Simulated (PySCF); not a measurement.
**C$_{2}$H$_{12}$Si$_{4}$ (SMILES C=C[Si]([SiH3])([SiH3])[SiH3]): density, localisation and related maps**

```
atom    x (Å)    y (Å)    z (Å)
  Si  -1.2810  -0.4835   2.0437
  Si  -0.1003   0.1063   0.1033
  Si  -0.9050   2.1930  -0.6084
  Si  -0.5450  -1.4793  -1.5655
   C   1.7391   0.2158   0.4686
   C   2.6855  -0.4996  -0.1501
   H  -2.7510  -0.4728   1.7642
   H  -0.9980   0.4951   3.1405
   H  -0.8899  -1.8504   2.5094
   H  -2.3841   2.1207  -0.8233
   H  -0.6246   3.2387   0.4253
   H  -0.2518   2.6011  -1.8910
   H   0.1359  -1.1130  -2.8469
   H  -0.0771  -2.8388  -1.1501
   H  -2.0203  -1.5323  -1.8050
   H   2.0531   0.9241   1.2476
   H   3.7469  -0.3944   0.1010
   H   2.4494  -1.2253  -0.9372
```

Geometry: PBE0-D3(BJ)/def2-SVP.

Computed with PBE0/pcSseg-1, SCF density, gas phase, non-relativistic (PySCF).

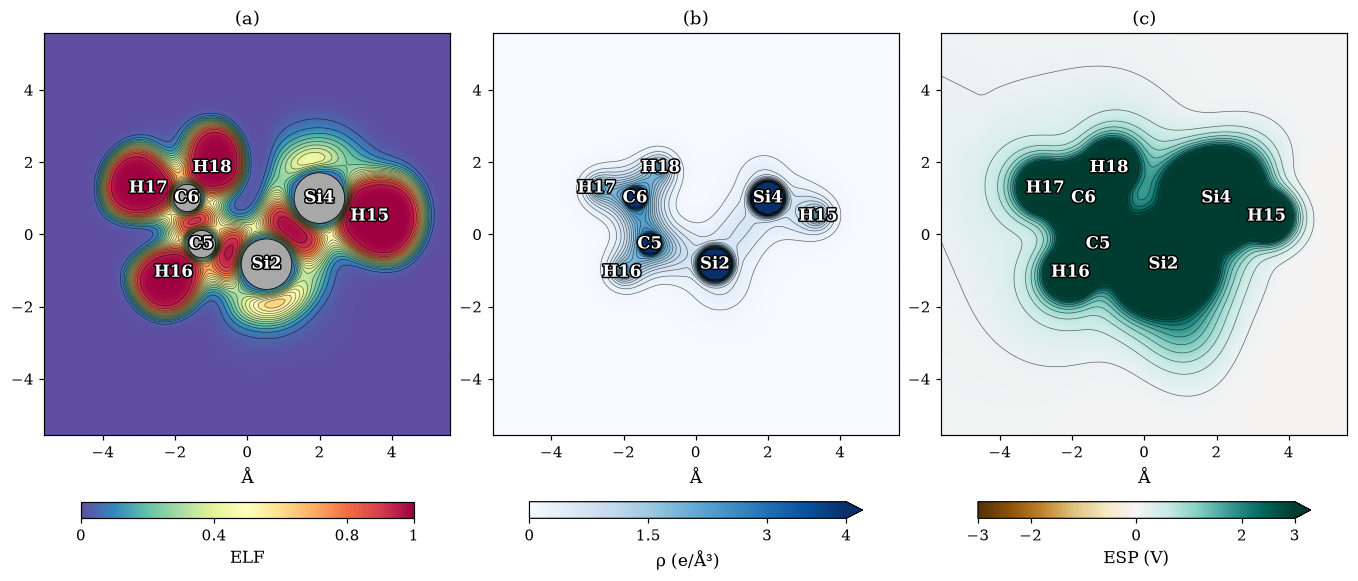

Figure 1. (a) electron localisation function; (b) electron density; (c) electrostatic potential on the plane of atoms Si2, C5 and C6. Grey discs cover the atomic cores in the ELF map.

Q: Interpret the plot.

A: The plane passes through Si, C and H nuclei.
C–C (1.34 Å): ρ at the midpoint is about 2.2 e/Å³; the ELF peaks at about 0.90 between the atoms: a multiple bond.
C–Si (1.88 Å): ρ is about 0.92 e/Å³ halfway; the ELF peaks at about 0.95 between the atoms, as expected for a shared electron pair.
Si–Si (2.34 Å): ρ is about 0.63 e/Å³ halfway; the ELF peaks at about 1 between the atoms (a covalent bond).
C–H (1.10 Å): the density is about 2 e/Å³ at the midpoint; the ELF climbs to about 1 towards the hydrogen, as it does in any bond to H: a covalent bond by its length.
Si–H (1.50 Å): the density is about 0.76 e/Å³ at the midpoint; the ELF climbs to about 1 towards the hydrogen.
The potential has no marked negative region in this plane.

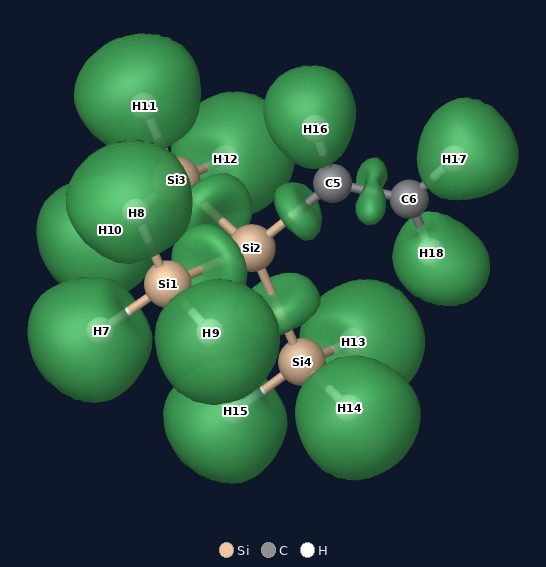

Figure 2. Isosurface of the electron localisation function at 0.85 (green), seen at a tilt. Core shells and regions of very low density are left out.

Q: Describe the localisation domains.

A: At this value the surface marks out one region between bonded C–C atoms (shared pairs), one region between bonded C–Si atoms (shared pairs), three regions between bonded Si–Si atoms (shared pairs) and twelve regions around hydrogen nuclei.

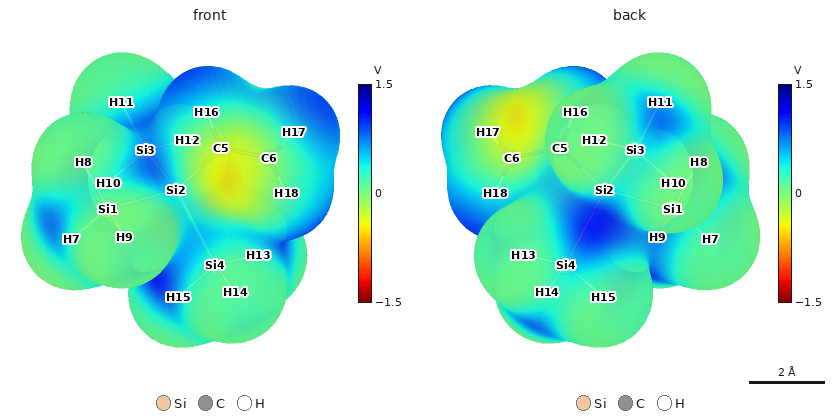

Figure 3. The electrostatic potential painted on the density surface at 0.002 e/bohr³, seen from the front and from behind; red is negative and blue positive.

Q: Which sites attract a positive test charge, and which a negative one?

A: A positive charge is drawn to the negative regions and a negative charge to the positive ones. The most negative region (about −0.5 V) lies over the π face of C5 and C6, the most positive (about +1.1 V) over Si1, Si3 and Si4.

Q: How polar is the molecule by this calculation?

A: Its dipole moment is 0.90 D.

Run time: the PBE0/pcSseg-1 NMR shielding run behind this (18 atoms in its input) needed 29 s of wall time on one thread of Intel Xeon 6975P-C, with a peak memory of 0.96 GiB. The host was shared, so the time is rough.
